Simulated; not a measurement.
# SbPPd: from a guess to a relaxed structure, part 2 of 3

Where does this trial cell of SbPPd go when cell and atoms are let free?

DFT PBE, scalar-relativistic, plane waves, PAW. Earlier steps stand in the parts before.

### 3 A loose first relaxation

input.yaml reads:

```yaml
crystal:
  lattice:
    - [5.4134618, 0.0, 0.0]
    - [0.0, 5.4134618, 0.0]
    - [0.0, 0.0, 5.11244497]
  atoms:
    - { symbol: Sb, position: [0.0, 0.0, 0.5] }
    - { symbol: Sb, position: [0.5, 0.5, 0.5] }
    - { symbol: P, position: [0.0, 0.0, 0.0] }
    - { symbol: P, position: [0.5, 0.5, 0.0] }
    - { symbol: Pd, position: [0.0, 0.5, 0.44862828] }
    - { symbol: Pd, position: [0.5, 0.0, 0.55137172] }
basis:
  ecutwfc: 420
kpoints:
  mp_grid: { grid: [4, 4, 4] }
hamiltonian:
  xc: pbe
scf:
  occupations: { method: gaussian, width: 0.1 }
  lower_state_search: "off"
output:
  forces: true
  stress: true
  eigenvalues: true
relax:
  adjacent_minimum: "off"
  f_tol: 0.04
  max_steps: 70
  cell: { stress_tol: 0.4 }
```

Run with:

```
$ dft run input.yaml --threads 1 --pin off --max-ram 2560MiB --backend cpu --events-out ev --progress --plain --runs-dir out
```

Standard output:

```text
Warning: RAYON_NUM_THREADS=1 ignored (pool sized by the plan → 1); use --threads N
Engine: dft, x86_64-unknown-linux-gnu
Pseudopotentials: kind: paw
Pseudopotential: Sb, paw, valence charge 15, recommended cutoff 420 eV (normal), Sb.paw
Pseudopotential: P, paw, valence charge 5, recommended cutoff 420 eV (normal), P.paw
Pseudopotential: Pd, paw, valence charge 18, recommended cutoff 420 eV (normal), Pd.paw
Functional definition: PBE
  parameter kappa = 0.804
  parameter beta = 0.06672455060314922
  exchange = pbe_x(kappa = kappa, mu = beta*pi^2/3)
  correlation = pbe_c(beta = beta)
Crystal: 6 atoms, lattice volume = 149.823 Å³
Basis set: ecut = 420 eV, 2941 PW (Γ), exchange–correlation on 80×80×72 points (8 copies of the dense FFT grid, shifted against one another)
Bands: 46, of which v1, the nominal top of the filled ones, is band 38 counted from 1 (37 counted from 0)
Symmetry: 16 space group operations
Space group: P4/nmm (ITA 129), of the structure as read, at distance tolerance 5.3e-5 Å
k-points: 18 of 64
Non-local potential: Sb, projectors of the file, l = 0: 2, l = 1: 2, l = 2: 2, l = 3: 2
Non-local potential: P, projectors of the file, l = 0: 2, l = 1: 2, l = 2: 2
Non-local potential: Pd, projectors of the file, l = 0: 2, l = 1: 2, l = 2: 2, l = 3: 1
PAW form: soft (Blöchl's): semilocal exchange-correlation on the pseudo side does not see the compensation charge
PAW one-centre angular grid: Sb, 590 points (default); XC on 64 Gauss nodes
PAW one-centre angular grid: P, 110 points (default); XC on 64 Gauss nodes
PAW one-centre angular grid: Pd, 590 points (default); XC on 64 Gauss nodes
Initial density: superposition of atomic densities (neutral atoms: chi_scale 0, normalization atom), corrected by the library's trained network
Initial wavefunctions: pseudopotential atomic-orbital guess
Functional: x = pbe(κ = 0.804, μ = 0.2195149727645171), c = pbe(β = 0.06672455060314922)
SCF iter   1: F=—  HF=-28422.649618 eV  |F-HF|=—  |Δ(HF+E_count)|=         —  Δρ=3.62e-3  dr2=2.40e-2  ethr=1.77e-3  ⟨swp⟩=8.5  Hψ=3639  notcnv=0  defer=1
preconditioner: auto → LDOS  [metal: Δε(μ)=0.085 eV  Ē_g=6.658 eV  σ=0.100 eV  W_gap=0.42  n_scr=30 (ndim 8)  ℏωp=19.2 eV  f_vac=0.030  D(μ)=4.93/eV (n_scr^D=30)  β→1.0]
SCF iter   2: F=—  HF=-28422.650884 eV  |F-HF|=—  |Δ(HF+E_count)|=   1.27e-3  Δρ=2.96e-3  dr2=1.30e-2  ethr=3.16e-5  ⟨swp⟩=3.1  Hψ=1890  notcnv=0  defer=3
SCF iter   3: F=—  HF=-28422.648133 eV  |F-HF|=—  |Δ(HF+E_count)|=   2.75e-3  Δρ=4.98e-4  dr2=3.73e-4  ethr=1.72e-5  ⟨swp⟩=2.3  Hψ=1376  notcnv=0  defer=3
SCF iter   4: F=—  HF=-28422.648075 eV  |F-HF|=—  |Δ(HF+E_count)|=   5.72e-5  Δρ=1.19e-4  dr2=2.86e-5  ethr=4.91e-7  ⟨swp⟩=2.8  Hψ=1554  notcnv=0  defer=3
SCF iter   5: F=—  HF=-28422.648085 eV  |F-HF|=—  |Δ(HF+E_count)|=   1.00e-5  Δρ=3.56e-5  dr2=3.23e-6  ethr=3.76e-8  ⟨swp⟩=2.1  Hψ=1030  notcnv=0  defer=3
SCF iter   6: F=—  HF=-28422.648085 eV  |F-HF|=—  |Δ(HF+E_count)|=   5.95e-8  Δρ=9.60e-6  dr2=1.56e-7  ethr=4.25e-9  ⟨swp⟩=2.0  Hψ=1032  notcnv=0  defer=3
SCF iter   7: F=-28422.648085 eV  HF=-28422.648085 eV  |F-HF|=3.69e-9  |Δ(HF+E_count)|=   6.13e-9  Δρ=2.80e-6  dr2=1.10e-8  ethr=1.32e-10  ⟨swp⟩=11.2  Hψ=3694  notcnv=0
SCF 1 converged in 7 iterations: F = -28422.648085 eV  dr2 = 1.10e-8
relax step   1: F+E_penalty+E_count = -28422.64808535 eV  Δ(F+E_penalty+E_count) = +0.000e0 eV  max|allowed force component| = 4.377e-1 eV/Å  Δτ_max = 0.0000 Å  P = -1.204 GPa  Ω = 149.823 Å³  (7 SCF iters, dr2 threshold 1.00e-7 eV, accepted)
Crystal: 6 atoms, lattice volume = 144.724 Å³
Basis set: ecut = 420 eV, 2865 PW (Γ), exchange–correlation on 80×80×72 points (8 copies of the dense FFT grid, shifted against one another)
Initial density: handed on by an earlier stage of this run
Initial wavefunctions: those handed on with the density
iter 1 solved again at ethr=7.75e-4 eV; its pass at ethr=3.10e-3 eV (dr2=5.89e-1 eV) is discarded
SCF iter   1: F=—  HF=-28423.093731 eV  |F-HF|=—  |Δ(HF+E_count)|=         —  Δρ=1.83e-2  dr2=5.90e-1  ethr=7.75e-4  ⟨swp⟩=1.3  Hψ=4550  notcnv=0
preconditioner: auto → LDOS  [metal: Δε(μ)=0.034 eV  Ē_g=6.757 eV  σ=0.100 eV  W_gap=0.19  n_scr=32 (ndim 8)  ℏωp=19.5 eV  f_vac=0.026  D(μ)=6.67/eV (n_scr^D=56)  β→1.0]
SCF iter   2: F=—  HF=-28423.074400 eV  |F-HF|=—  |Δ(HF+E_count)|=   1.93e-2  Δρ=1.44e-2  dr2=3.90e-1  ethr=7.75e-4  ⟨swp⟩=3.2  Hψ=1739  notcnv=0
SCF iter   3: F=—  HF=-28422.944364 eV  |F-HF|=—  |Δ(HF+E_count)|=   1.30e-1  Δρ=2.06e-3  dr2=1.26e-2  ethr=5.14e-4  ⟨swp⟩=2.4  Hψ=1490  notcnv=0  defer=36
SCF iter   4: F=—  HF=-28422.942925 eV  |F-HF|=—  |Δ(HF+E_count)|=   1.44e-3  Δρ=6.01e-4  dr2=1.07e-3  ethr=1.66e-5  ⟨swp⟩=2.2  Hψ=974  notcnv=0  defer=36
SCF iter   5: F=—  HF=-28422.942792 eV  |F-HF|=—  |Δ(HF+E_count)|=   1.33e-4  Δρ=1.66e-4  dr2=5.86e-5  ethr=1.41e-6  ⟨swp⟩=2.2  Hψ=1043  notcnv=0  defer=36
SCF iter   6: F=—  HF=-28422.942787 eV  |F-HF|=—  |Δ(HF+E_count)|=   4.35e-6  Δρ=3.65e-5  dr2=1.48e-6  ethr=7.71e-8  ⟨swp⟩=2.1  Hψ=1299  notcnv=0  defer=36
SCF iter   7: F=-28422.942787 eV  HF=-28422.942787 eV  |F-HF|=6.18e-8  |Δ(HF+E_count)|=   1.07e-7  Δρ=1.02e-5  dr2=1.43e-7  ethr=7.89e-10  ⟨swp⟩=12.0  Hψ=3997  notcnv=0
SCF 2 converged in 7 iterations: F = -28422.942787 eV  dr2 = 1.43e-7
relax step   2: F+E_penalty+E_count = -28422.94278740 eV  Δ(F+E_penalty+E_count) = -2.947e-1 eV  max|allowed force component| = 8.723e-1 eV/Å  Δτ_max = 0.1938 Å  P = -0.123 GPa  Ω = 144.724 Å³  energy of the carried Pulay correction = +1.300e-3 eV  (7 SCF iters, dr2 threshold 6.00e-7 eV, accepted)
Crystal: 6 atoms, lattice volume = 143.128 Å³
Basis set: ecut = 420 eV, 2817 PW (Γ), exchange–correlation on 80×80×72 points (8 copies of the dense FFT grid, shifted against one another)
iter 1 solved again at ethr=5.88e-4 eV; its pass at ethr=3.10e-3 eV (dr2=4.47e-1 eV) is discarded
SCF iter   1: F=—  HF=-28423.514376 eV  |F-HF|=—  |Δ(HF+E_count)|=         —  Δρ=1.65e-2  dr2=4.49e-1  ethr=5.88e-4  ⟨swp⟩=1.3  Hψ=4166  notcnv=0
preconditioner: auto → LDOS  [metal: Δε(μ)=0.009 eV  Ē_g=6.846 eV  σ=0.100 eV  W_gap=0.05  n_scr=32 (ndim 8)  ℏωp=19.6 eV  f_vac=0.027  D(μ)=7.32/eV (n_scr^D=80)  β→1.0]
SCF iter   2: F=—  HF=-28423.502619 eV  |F-HF|=—  |Δ(HF+E_count)|=   1.18e-2  Δρ=1.44e-2  dr2=3.83e-1  ethr=5.88e-4  ⟨swp⟩=3.3  Hψ=1734  notcnv=0
SCF iter   3: F=—  HF=-28423.381590 eV  |F-HF|=—  |Δ(HF+E_count)|=   1.21e-1  Δρ=1.12e-3  dr2=1.62e-3  ethr=5.04e-4  ⟨swp⟩=2.4  Hψ=1435  notcnv=0  defer=31
SCF iter   4: F=—  HF=-28423.381553 eV  |F-HF|=—  |Δ(HF+E_count)|=   3.74e-5  Δρ=3.28e-4  dr2=2.45e-4  ethr=2.14e-6  ⟨swp⟩=2.6  Hψ=1449  notcnv=0  defer=31
SCF iter   5: F=—  HF=-28423.381529 eV  |F-HF|=—  |Δ(HF+E_count)|=   2.42e-5  Δρ=1.15e-4  dr2=3.39e-5  ethr=3.22e-7  ⟨swp⟩=2.4  Hψ=1183  notcnv=0  defer=31
SCF iter   6: F=—  HF=-28423.381527 eV  |F-HF|=—  |Δ(HF+E_count)|=   2.19e-6  Δρ=4.48e-5  dr2=2.60e-6  ethr=4.46e-8  ⟨swp⟩=2.5  Hψ=1261  notcnv=0  defer=31
SCF iter   7: F=-28423.381526 eV  HF=-28423.381526 eV  |F-HF|=4.59e-7  |Δ(HF+E_count)|=   4.35e-7  Δρ=1.57e-5  dr2=5.70e-7  ethr=7.89e-10  ⟨swp⟩=11.7  Hψ=3854  notcnv=0
SCF 3 converged in 7 iterations: F = -28423.381526 eV  dr2 = 5.70e-7
relax step   3: F+E_penalty+E_count = -28423.38152577 eV  Δ(F+E_penalty+E_count) = -4.387e-1 eV  max|allowed force component| = 1.221e0 eV/Å  Δτ_max = 0.1967 Å  P = -1.004 GPa  Ω = 143.128 Å³  energy of the carried Pulay correction = +1.716e-3 eV  (7 SCF iters, dr2 threshold 6.00e-7 eV, accepted)
[... from here on, the SCF cycles and remarks between the steps are left out ...]
relax step   4: F+E_penalty+E_count = -28424.00076573 eV  Δ(F+E_penalty+E_count) = -6.192e-1 eV  max|allowed force component| = 1.464e0 eV/Å  Δτ_max = 0.1950 Å  P = -1.965 GPa  Ω = 140.031 Å³  energy of the carried Pulay correction = +2.537e-3 eV  (7 SCF iters, dr2 threshold 6.00e-7 eV, accepted)
relax step   5: F+E_penalty+E_count = -28424.83054185 eV  Δ(F+E_penalty+E_count) = -8.298e-1 eV  max|allowed force component| = 1.387e0 eV/Å  Δτ_max = 0.1950 Å  P = -2.694 GPa  Ω = 135.454 Å³  energy of the carried Pulay correction = +3.782e-3 eV  (7 SCF iters, dr2 threshold 6.00e-7 eV, accepted)
relax step   6: F+E_penalty+E_count = -28425.63945822 eV  Δ(F+E_penalty+E_count) = -8.089e-1 eV  max|allowed force component| = 9.566e-1 eV/Å  Δτ_max = 0.1950 Å  P = -2.236 GPa  Ω = 129.345 Å³  energy of the carried Pulay correction = +5.508e-3 eV  (8 SCF iters, dr2 threshold 6.00e-7 eV, accepted)
relax step   7: F+E_penalty+E_count = -28426.13621597 eV  Δ(F+E_penalty+E_count) = -4.968e-1 eV  max|allowed force component| = 4.104e-1 eV/Å  Δτ_max = 0.1960 Å  P = +1.124 GPa  Ω = 121.888 Å³  energy of the carried Pulay correction = +7.722e-3 eV  (7 SCF iters, dr2 threshold 6.00e-7 eV, accepted)
relax step   8: F+E_penalty+E_count = -28426.19840168 eV  Δ(F+E_penalty+E_count) = -6.219e-2 eV  max|allowed force component| = 7.470e-2 eV/Å  Δτ_max = 0.1951 Å  P = -2.283 GPa  Ω = 125.976 Å³  energy of the carried Pulay correction = +6.493e-3 eV  (7 SCF iters, dr2 threshold 6.00e-7 eV, accepted)
relax step   9: F+E_penalty+E_count = -28426.30570394 eV  Δ(F+E_penalty+E_count) = -1.073e-1 eV  max|allowed force component| = 9.444e-3 eV/Å  Δτ_max = 0.0259 Å  P = +1.258 GPa  Ω = 121.767 Å³  energy of the carried Pulay correction = +7.758e-3 eV  (7 SCF iters, dr2 threshold 6.00e-7 eV, accepted)
relax step  10: F+E_penalty+E_count = -28426.49200517 eV  Δ(F+E_penalty+E_count) = -1.863e-1 eV  max|allowed force component| = 8.530e-2 eV/Å  Δτ_max = 0.0271 Å  P = +1.999 GPa  Ω = 120.740 Å³  energy of the carried Pulay correction = +8.073e-3 eV  (6 SCF iters, dr2 threshold 6.00e-7 eV, accepted)
relax step  11: F+E_penalty+E_count = -28426.56071159 eV  Δ(F+E_penalty+E_count) = -6.871e-2 eV  max|allowed force component| = 1.895e-1 eV/Å  Δτ_max = 0.0550 Å  P = -0.527 GPa  Ω = 123.127 Å³  energy of the carried Pulay correction = +7.346e-3 eV  (6 SCF iters, dr2 threshold 6.00e-7 eV, accepted)
relax step  12: F+E_penalty+E_count = -28426.55802591 eV  Δ(F+E_penalty+E_count) = +2.686e-3 eV  max|allowed force component| = 1.903e-1 eV/Å  Δτ_max = 0.0909 Å  P = -1.354 GPa  Ω = 123.377 Å³  energy of the carried Pulay correction = +7.270e-3 eV  (7 SCF iters, dr2 threshold 6.00e-7 eV, rejected (line search))
relax step  13: F+E_penalty+E_count = -28426.57623800 eV  Δ(F+E_penalty+E_count) = -1.553e-2 eV  max|allowed force component| = 3.374e-2 eV/Å  Δτ_max = 0.0455 Å  P = -0.299 GPa  Ω = 122.558 Å³  energy of the carried Pulay correction = +7.518e-3 eV  (8 SCF iters, accepted)
relax step  14: F+E_penalty+E_count = -28426.57695582 eV  Δ(F+E_penalty+E_count) = -7.178e-4 eV  max|allowed force component| = 1.131e-3 eV/Å  Δτ_max = 0.0098 Å  P = +0.238 GPa  Ω = 121.911 Å³  energy of the carried Pulay correction = +7.714e-3 eV  (5 SCF iters, dr2 threshold 6.00e-7 eV, accepted)
relax step  15: F+E_penalty+E_count = -28426.62855914 eV  Δ(F+E_penalty+E_count) = -5.160e-2 eV  max|allowed force component| = 6.181e-4 eV/Å  Δτ_max = 0.0000 Å  P = +0.979 GPa  Ω = 121.911 Å³  stress off target by 2.24e0 GPa  SCF on the basis re-selected at this cell (its energy is not comparable with the rows above)  (6 SCF iters)
relax step  16: F+E_penalty+E_count = -28426.64132833 eV  Δ(F+E_penalty+E_count) = -1.277e-2 eV  max|allowed force component| = 2.582e-2 eV/Å  Δτ_max = 0.0077 Å  P = +0.503 GPa  Ω = 122.645 Å³  energy of the carried Pulay correction = -1.763e-4 eV  (6 SCF iters, dr2 threshold 6.00e-7 eV, accepted)
relax step  17: F+E_penalty+E_count = -28426.64236586 eV  Δ(F+E_penalty+E_count) = -1.038e-3 eV  max|allowed force component| = 1.797e-2 eV/Å  Δτ_max = 0.0066 Å  P = -0.176 GPa  Ω = 123.374 Å³  energy of the carried Pulay correction = -3.757e-4 eV  (5 SCF iters, dr2 threshold 6.00e-7 eV, accepted)
iter 1 solved again at ethr=1.75e-7 eV; its pass at ethr=3.10e-3 eV (dr2=1.33e-4 eV) is discarded
SCF iter   1: F=—  HF=-28426.642721 eV  |F-HF|=—  |Δ(HF+E_count)|=         —  Δρ=1.04e-4  dr2=6.35e-7  ethr=1.75e-7  ⟨swp⟩=3.4  Hψ=5780  notcnv=0
preconditioner: auto → LDOS  [insulator: Δε(μ)=0.118 eV  Ē_g=7.407 eV  σ=0.100 eV  W_gap=0.54  n_scr=36 (ndim 8)  ℏωp=21.1 eV  f_vac=0.024  D(μ)=1.32/eV (n_scr^D=2)  ε∞_Penn≈9.1  β→1.0]
SCF iter   2: F=—  HF=-28426.642767 eV  |F-HF|=—  |Δ(HF+E_count)|=   4.63e-5  Δρ=1.67e-5  dr2=4.14e-7  ethr=8.36e-10  ⟨swp⟩=2.0  Hψ=1485  notcnv=0
SCF iter   3: F=—  HF=-28426.642767 eV  |F-HF|=—  |Δ(HF+E_count)|=   1.07e-7  Δρ=1.63e-5  dr2=4.01e-7  ethr=5.45e-10  ⟨swp⟩=2.0  Hψ=1476  notcnv=0
SCF iter   4: F=—  HF=-28426.642767 eV  |F-HF|=—  |Δ(HF+E_count)|=   3.23e-8  Δρ=4.70e-6  dr2=3.60e-8  ethr=5.27e-10  ⟨swp⟩=2.0  Hψ=939  notcnv=0
SCF iter   5: F=-28426.642767 eV  HF=-28426.642767 eV  |F-HF|=1.40e-9  |Δ(HF+E_count)|=   5.86e-9  Δρ=1.08e-6  dr2=1.75e-9  ethr=5.05e-12  ⟨swp⟩=5.6  Hψ=3528  notcnv=0
SCF 18 converged in 5 iterations: F = -28426.642767 eV  dr2 = 1.75e-9
relax step  18: F+E_penalty+E_count = -28426.64276690 eV  Δ(F+E_penalty+E_count) = -4.010e-4 eV  max|allowed force component| = 1.763e-2 eV/Å  Δτ_max = 0.0000 Å  P = -0.178 GPa  Ω = 123.374 Å³  stress off target by 1.92e-1 GPa  SCF on the basis re-selected at this cell (its energy is not comparable with the rows above)  (5 SCF iters)
basis re-selected at this cell: Δ(F+E_penalty+E_count) = -4.010e-4 eV, ΔP = -0.002 GPa vs the last step (what re-selecting the basis moved, of the pressure what is left beyond the Pulay correction that the steps carried, after the strain that the cell walked since its last selection, with what the two solves' SCF thresholds leave and, on support functions, any second-order correction that the steps lacked; it is no measure of the basis error at this ecutwfc). This SCF's stress stands 1.92e-1 GPa from its target on what of the cell is left free (relax.cell.stress_tol is 4.00e-1 GPa) and its largest allowed force component is 1.76e-2 eV/Å (relax.f_tol is 4.00e-2 eV/Å): within both
SCF converged after 5 iterations
Free energy (F): -28426.642767 eV
Harris-Foulkes:  -28426.642767 eV  (|F-HF|=1.40e-9)
Internal energy: -28426.636150 eV  (E = F + TS)
E sigma→0 (E₀):  -28426.639459 eV
Entropy (-TS):   -0.006617 eV (-1.103 meV/atom)
Fermi energy:    12.274205 eV
--- Per-component energies (eV) ---
  E_band       = -795.818288
  E_kinetic    = 1577.164748
  E_local      = -8534.854041  (includes V_loc(G=0)·N_el)
  E_nonlocal   = 1223.751947
  E_hartree    = 3667.233972
  E_xc         = -736.689120
  E_vxc        = -736.739300  (∫ρ·V_xc dr)
  E_paw        = -17787.911597  (= ΣΔE_a)
  E_vpaw       = -1659.613951  (= ΣTr[D̂ρ^β])
  E_aug_tail   = 0.000404  (compensation charges beyond the density's cutoff)
  E_ewald      = -7835.332464
  E_smearing   = -0.006617  (= −TS)
  E_closure    = -0.000000  (closes the sum)
  Σ components = -28426.642767   (vs F -28426.642767, Δ=0.00e0)
--- Forces (eV/Å), atoms counted from 1 ---
  atom   1  Sb     0.00000000     0.00000000     0.00000000
  atom   2  Sb     0.00000000     0.00000000     0.00000000
  atom   3  P      0.00000000     0.00000000    -0.00000000
  atom   4  P      0.00000000     0.00000000    -0.00000000
  atom   5  Pd     0.00000000     0.00000000    -0.01763241
  atom   6  Pd     0.00000000     0.00000000     0.01763241
  max |Σ_I F_I| component: 2.43e-17 eV/Å
--- Stress (GPa, compression-positive) ---
       -0.191688       0.000000       0.000000
        0.000000      -0.191688       0.000000
        0.000000       0.000000      -0.149274
  P = ⅓ Tr σ = -0.1775 GPa (-1.775 kbar)
--- Band table (eV; the first three rows and the last of 18) ---
  k-point 0: bands = ["-72.8334", "-72.8333", "-38.5880", "-38.5880", "-38.5865", "-38.5865", "-38.5213", "-38.5192", "-17.2325", "-17.1726", "-17.1652", "-17.1493", "-17.1493", "-17.1091", "-17.1091", "-17.0942", "-17.0768", "-17.0152", "-0.5973", "1.5976", "2.5209", "5.6469", "6.0749", "6.8513", "6.8805", "6.8805", "8.1534", "8.1534", "8.5125", "8.5125", "8.7128", "9.0506", "9.0986", "9.1634", "10.7273", "12.8971", "12.8971", "12.9057", "13.3012", "13.3012", "13.7322", "14.8991", "16.0549", "16.0931", "16.0931", "16.6943"]
  k-point 1: bands = ["-72.8334", "-72.8333", "-38.5880", "-38.5880", "-38.5865", "-38.5865", "-38.5212", "-38.5193", "-17.2325", "-17.1725", "-17.1652", "-17.1493", "-17.1493", "-17.1091", "-17.1091", "-17.0941", "-17.0768", "-17.0152", "-0.3853", "1.0776", "2.6275", "5.2057", "6.4348", "6.9102", "6.9102", "7.7089", "7.7089", "7.9432", "8.7233", "9.0127", "9.1510", "9.1534", "9.2486", "9.2486", "10.5765", "11.8296", "11.8296", "12.5246", "13.1511", "13.8450", "13.8450", "14.6240", "15.5940", "15.6438", "16.2157", "16.2157"]
  k-point 2: bands = ["-72.8334", "-72.8333", "-38.5880", "-38.5880", "-38.5865", "-38.5865", "-38.5212", "-38.5193", "-17.2325", "-17.1724", "-17.1652", "-17.1493", "-17.1493", "-17.1091", "-17.1091", "-17.0941", "-17.0768", "-17.0152", "0.1761", "0.2713", "2.7608", "4.7055", "6.9538", "6.9538", "7.4007", "7.4784", "7.4784", "8.7345", "8.7671", "8.8254", "9.1380", "9.3446", "10.1763", "10.1763", "10.3164", "10.7126", "10.7126", "11.2103", "13.9851", "14.1053", "14.1539", "14.1539", "14.6440", "15.1976", "15.8400", "15.8400"]
  k-point 17: bands = ["-72.8334", "-72.8334", "-38.5887", "-38.5887", "-38.5867", "-38.5867", "-38.5201", "-38.5201", "-17.1892", "-17.1892", "-17.1540", "-17.1540", "-17.1165", "-17.1165", "-17.1057", "-17.1057", "-17.0687", "-17.0687", "1.7973", "1.7973", "2.5935", "2.5935", "6.3335", "6.3335", "6.5355", "6.5355", "8.1740", "8.1740", "8.2291", "8.2291", "8.9979", "8.9979", "9.0017", "9.0017", "10.0802", "10.0802", "11.3344", "11.3344", "13.3596", "13.3596", "15.3573", "15.3573", "16.2630", "16.2630", "17.9401", "17.9401"]
--- Relaxed structure (16 steps of the walk, 15 accepted, 2 SCFs on fresh bases) ---
  F+E_penalty+E_count = -28426.64276690 eV   max|allowed force component| = 1.763e-2 eV/Å   (the final SCF, on the basis selected at the relaxed cell)
  cell:  # Å, volume = 123.3739 Å³
    - [4.4458284988559145, 4.416773690306502e-34, 0.0]
    - [-2.3065373716045065e-33, 4.4458284988559145, 0.0]
    - [0.0, 0.0, 6.241914311098825]
  atoms:
    - { symbol: Sb, position: [-2.904502334642671e-35, -6.323198862499596e-36, 0.5] }
    - { symbol: Sb, position: [0.5, 0.5, 0.5] }
    - { symbol: P, position: [-7.643427196428087e-37, 4.933484826785399e-36, 9.331131360688698e-19] }
    - { symbol: P, position: [0.5, 0.5, 9.331131360688698e-19] }
    - { symbol: Pd, position: [2.682148088928394e-35, 0.5, 0.1923269722175575] }
    - { symbol: Pd, position: [0.5, -6.462170266071017e-36, 0.8076730277824423] }
```

Wall time 1.9 min (1 thread of AMD EPYC 7B13 (Zen 3), shared host); peak memory 0.52 GiB.

Step by step:

```
step  E - E(step 1) (eV/cell)  largest force component (eV/Å)  pressure (GPa)  volume (Å³)
   1                   0.0000                          0.4377           -1.20       149.82
   2                  -0.2947                          0.8723           -0.12       144.72
   3                  -0.7334                          1.2210           -1.00       143.13
   4                  -1.3527                          1.4637           -1.96       140.03
   5                  -2.1825                          1.3869           -2.69       135.45
   6                  -2.9914                          0.9566           -2.24       129.35
   7                  -3.4881                          0.4104            1.12       121.89
   8                  -3.5503                          0.0747           -2.28       125.98
   9                  -3.6576                          0.0094            1.26       121.77
  10                  -3.8439                          0.0853            2.00       120.74
  11                  -3.9126                          0.1895           -0.53       123.13
  12                  -3.9099                          0.1903           -1.35       123.38
  13                  -3.9282                          0.0337           -0.30       122.56
  14                  -3.9289                          0.0011            0.24       121.91
  15                  -3.9805                          0.0006            0.98       121.91
  16                  -3.9932                          0.0258            0.50       122.64
  17                  -3.9943                          0.0180           -0.18       123.37
  18                  -3.9947                          0.0176           -0.18       123.37
```

Step 1 is the start. Steps 15, 18 each repeat the geometry before them on a plane-wave basis chosen anew, so the energy can jump there without any move. Step 12 was tried and not accepted.

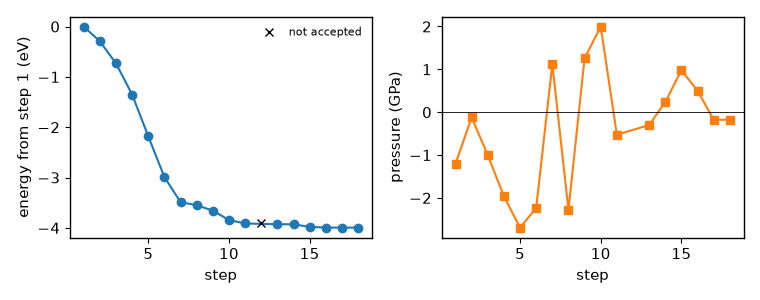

Energy and pressure along the relaxation.

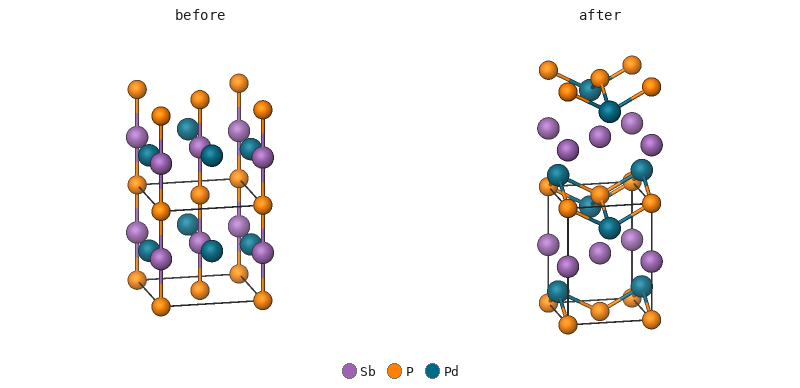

Before and after, at one scale.

|  | before | after | change |
| --- | --- | --- | --- |
| a (Å) | 5.413 | 4.446 | -17.9 % |
| b (Å) | 5.413 | 4.446 | -17.9 % |
| c (Å) | 5.112 | 6.242 | +22.1 % |
| volume (Å³/atom) | 24.97 | 20.56 | -17.7 % |
| shortest distance (Å) | 2.556 | 2.526 | -1.2 % |
| space group (0.01 Å) | P4/nmm | P4/nmm | same |

Forces and stress were held to the start's 16 operations: a distortion of lower symmetry was not tested.

(Part 2 of 3 ends here.)
